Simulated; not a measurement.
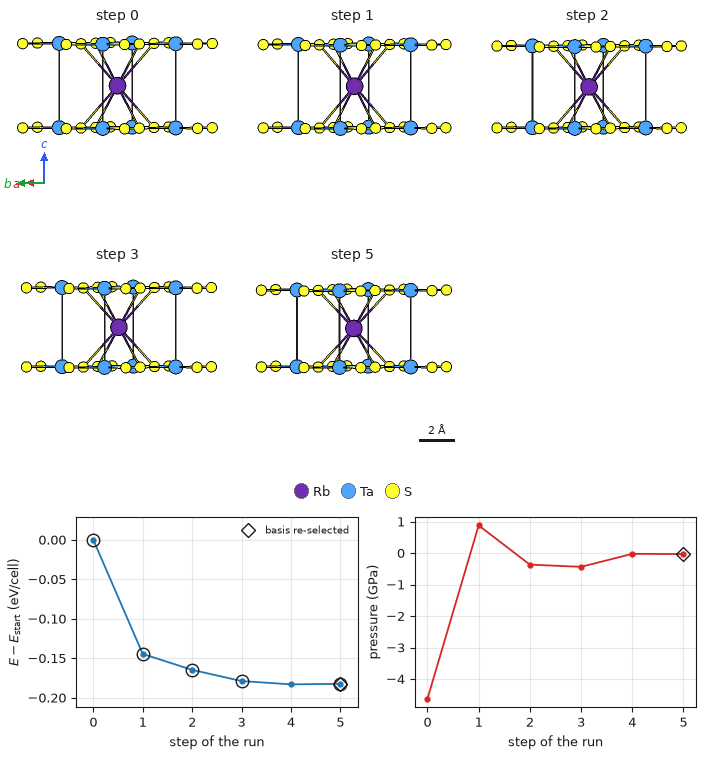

Frames of a relaxation of crystalline RbTaS2 (a generated structure, set up in P4/mmm) (coarse preliminary run), marked on the history of the run. Style: ball-and-stick. Shown: the cell of the calculation, from a free direction.

The calculation used DFT PBE, scalar-relativistic, plane waves, PAW.

Input
```yaml
crystal:
  lattice:
    - [4.95, 0.0, 0.0]
    - [0.0, 4.95, 0.0]
    - [0.0, 0.0, 4.90402896]
  atoms:
    - { symbol: Rb, position: [0.5, 0.5, 0.5] }
    - { symbol: Ta, position: [0.0, 0.0, 0.0], spin: 1.0 }
    - { symbol: S, position: [0.5, 0.0, 0.0] }
    - { symbol: S, position: [0.0, 0.5, 0.0] }
basis:
  ecutwfc: 420
kpoints:
  mp_grid: { grid: [4, 4, 4] }
hamiltonian:
  xc: pbe
scf:
  occupations: { method: gaussian, width: 0.1 }
  lower_state_search: "off"
output:
  forces: true
  stress: true
  eigenvalues: true
  populations: true
magnetization:
  spin_polarized: true
relax:
  adjacent_minimum: "off"
  f_tol: 0.04
  max_steps: 70
  cell: { stress_tol: 0.4 }
```

Command:
```bash
dft run input.yaml --threads 1 --pin off --max-ram 2048MiB --backend cpu --events-out ev --progress --plain --runs-dir out
```

Question: What happens along the run?

Answer: Over 4 accepted moves (5 points after the start) the energy falls by 0.182 eV per cell of the calculation. All forces vanish by symmetry, so only the cell relaxes. Pressure: −4.63 GPa at the start and −0.03 GPa at the end. The SCF was repeated once at an unchanged geometry on a basis and grid sized afresh for the cell, which shifted the energy by 0.6 meV per cell of the calculation at most. The atoms keep their places relative to the cell (all moves are under 0.005 Å). Cell: a = b 4.950 → 4.832 Å (−2.4 %), c 4.904 → 4.464 Å (−9.0 %). Volume −13.3 %. Some distances before and after: Rb1–S3 3.484 → 3.289 Å, Ta2–S3 2.475 → 2.416 Å. Among the angles between lasting bonds that change: Rb1–S3–Rb1 90.5° → 94.5°, Rb1–S3–Rb1 89.5° → 85.5°. The space group stays P4/mmm (No. 123). Energy changes below include the shifts from bases selected anew. From step 0 to 1: volume −8.2 %, energy −0.144 eV per cell of the calculation. From step 1 to 2: energy −20.2 meV per cell of the calculation. From step 2 to 3: volume −2.6 %, energy −14.2 meV per cell of the calculation. From step 3 to 5: volume −2.9 %, energy −3.5 meV per cell of the calculation.

```csv
step,"E − E(0), meV/atom","pressure, GPa","volume, Å³/atom",note
0,0.00,-4.63,30.040,
1,-36.12,0.88,27.575,
2,-41.17,-0.36,27.571,
3,-44.71,-0.44,26.849,
4,-45.75,-0.02,26.058,
5,-45.59,-0.03,26.058,"same geometry, new basis"
```

The PBE cell relaxation behind this (4 atoms in its input) needed 60 s of wall time on one thread of AMD EPYC 7R43 (Zen 3), with a peak memory of 0.49 GiB. The host was shared with other jobs. The program was a development build.
